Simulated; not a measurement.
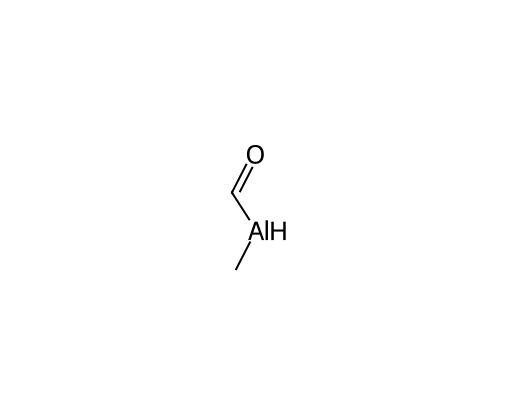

(Drawn from a calculation with the program.)

2D structure.

**Write the SMILES.**

[CH3][AlH][CH]=O

**What is the molecular formula?**

C2H5AlO.

The PBE0-D4/def2-TZVP relaxation behind this (9 atoms in its input) took 34 s (wall time) on 2 threads of Arm Neoverse V1. The host was shared, so the time is rough. The program was a development build.
